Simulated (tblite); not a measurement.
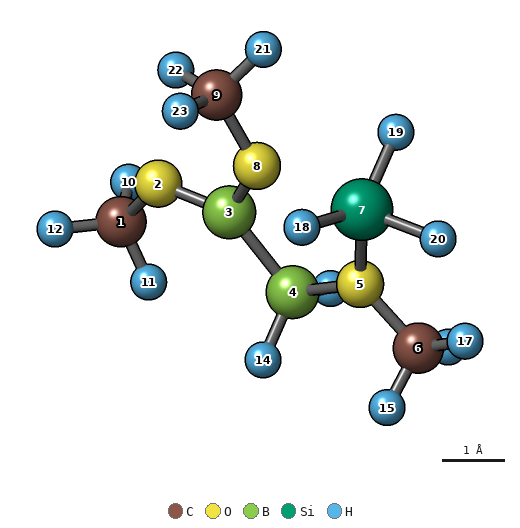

**Figure 1.** The input geometry (ball-and-stick view, seen at a tilt; atoms are numbered from 1 in the order of the input). Bond lengths as drawn: B–B 1.68 Å, B–H 1.20 Å, B–O 1.36 to 1.60 Å, C–H 1.09 Å, C–O 1.40 to 1.41 Å, H–Si 1.47 to 1.50 Å and O–Si 1.68 Å.

C₃H₁₄B₂O₃Si: frequency calculation

System: C₃H₁₄B₂O₃Si, SMILES COB([BH2-][O+](C)[SiH3])OC.
Method: GFN2-xTB harmonic vibrations, gas phase (tblite 0.8.0).

It belongs to a series of runs on one base structure; here: H on B replaced by B(OMe)2.

Input file:
```
{"job": {"kind": "ir", "xc": "GFN2-xTB", "basis": "xTB"}, "charge": 0, "multiplicity": 1}
C     -2.860352    -1.705473    -0.081934
O     -2.282846    -0.427549    -0.052399
B     -0.936461    -0.228432    -0.040859
B      0.399649    -1.239944    -0.047214
O      1.618565    -0.210047     0.030398
C      2.847002    -0.884390     0.072099
Si     1.476808     1.464155     0.072951
O     -0.556225     1.105957    -0.023207
C     -1.456252     2.192456    -0.010978
H     -3.312201    -1.873401    -1.063393
H     -2.115041    -2.480523     0.106578
H     -3.640749    -1.749750     0.681674
H      0.569748    -1.869136    -1.055116
H      0.520768    -1.961100     0.904578
H      2.883424    -1.518950     0.960513
H      2.939561    -1.521156    -0.810160
H      3.672481    -0.175986     0.099605
H      1.116923     1.922190     1.420363
H      1.217000     2.002272    -1.268079
H      2.940819     1.765700     0.134949
H     -1.060166     2.981455    -0.652622
H     -2.427355     1.859425    -0.373343
H     -1.559854     2.579213     1.005675
```

The first line tells a small driver script what to run in tblite; the rest is the geometry in Å.

Hardware: 1 CPU thread, shared host.

Launch command:
```bash
OMP_NUM_THREADS=1 python <driver script> task.json out
```

Output:
```
mode    cm-1     km/mol
  1      38.1      2.73
  2      42.7      2.79
  3      70.2      1.58
  4      77.9      4.23
  5     102.6      0.11
  6     123.8     33.49
  7     149.5      0.21
  8     172.8     13.95
  9     197.8      3.57
 10     209.2      1.42
 11     250.8     16.06
 12     285.8      2.56
 13     367.3     13.22
 14     375.3     15.33
 15     430.4      2.92
 16     464.7      1.40
 17     505.2      1.82
 18     538.6     68.31
 19     547.6     35.40
 20     649.1    191.66
 21     667.1     38.90
 22     739.6    312.88
 23     772.0      2.99
 24     853.5    245.83
 25     962.9    312.18
 26     971.5     29.96
 27    1004.5     66.28
 28    1036.6     60.31
 29    1080.5     35.73
 30    1083.6     99.64
 31    1093.4    166.86
 32    1114.0    176.80
 33    1135.1     15.44
 34    1136.4      0.45
 35    1140.3      8.50
 36    1148.9     41.06
 37    1155.2     58.37
 38    1178.1     58.63
 39    1244.3     55.71
 40    1272.0    289.68
 41    1389.4      8.22
 42    1412.5      6.14
 43    1418.6      3.96
 44    1462.2      6.89
 45    1466.0      3.47
 46    1474.8      3.98
 47    1477.3      4.74
 48    1481.0      2.77
 49    1489.5      4.29
 50    1986.9    476.81
 51    2209.0     78.72
 52    2232.7    432.93
 53    2358.0    307.89
 54    2390.8    204.94
 55    2948.9     36.42
 56    2964.2     16.91
 57    2965.1     24.19
 58    2965.7     50.84
 59    2976.8     32.68
 60    2981.5     31.22
 61    2986.3     27.41
 62    3016.5     31.12
 63    3020.3      8.39
```

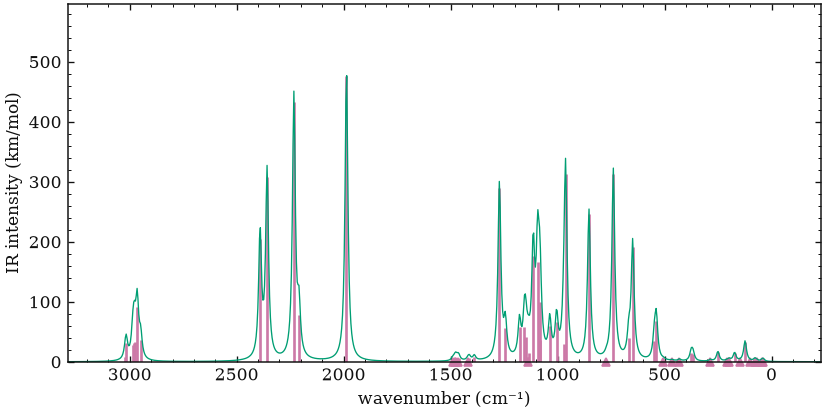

**Figure 2.** Harmonic infrared spectrum, unscaled: sticks (degenerate modes added up, dark ones marked on the axis) with a Lorentzian envelope of 16 cm⁻¹ full width, scaled to the tallest stick. 63 modes from 38 to 3020 cm⁻¹, none imaginary. The strongest line is at 1987 cm⁻¹ (477 km/mol).

Key numbers:

| quantity | value |
| --- | --- |
| outcome | converged |
| total energy | −818.3887 eV |
| zero-point energy | 110.7380 kcal/mol |
| wall time | 3.5 s |
| peak memory | 0.18 GiB |

Hardware: one thread of Intel Xeon at 2.5 GHz. The machine was shared with other jobs.
